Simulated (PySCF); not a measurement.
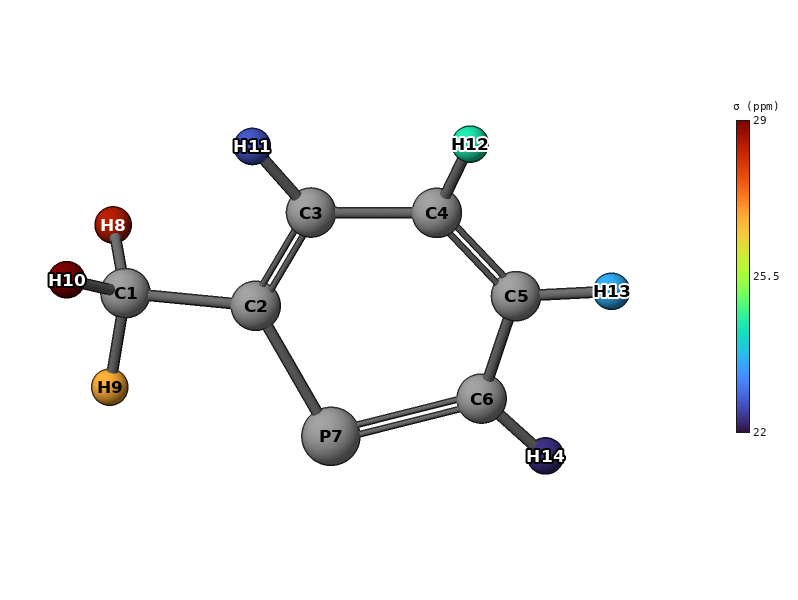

Atoms are coloured by their isotropic NMR shieldings (H only, the others grey). Geometry: a distorted geometry made from a computed GFN2-xTB structure, not a minimum. Method: GIAO PBE0/pcSseg-1 NMR shielding, non-relativistic, gas phase (PySCF 2.14.0).

### Which H atom is the most shielded (lowest chemical shift)?

H10 (28.98 ppm).

### Which H atom is the least shielded (highest chemical shift)?

H14 (22.33 ppm).

### How wide is the range of H shifts?

6.65 ppm.

List the isotropic NMR shieldings of the H atoms.

```json
{"atom": "H8", "σ (ppm)": "28.44"}
{"atom": "H9", "σ (ppm)": "26.79"}
{"atom": "H10", "σ (ppm)": "28.98"}
{"atom": "H11", "σ (ppm)": "22.66"}
{"atom": "H12", "σ (ppm)": "24.41"}
{"atom": "H13", "σ (ppm)": "23.60"}
{"atom": "H14", "σ (ppm)": "22.33"}
```

Time and hardware: the PBE0/pcSseg-1 NMR shielding run behind this (14 atoms in its input) needed 18 s of wall time on one thread of Arm Neoverse V1, with a peak memory of 0.73 GiB. The host was shared, so the time is rough.
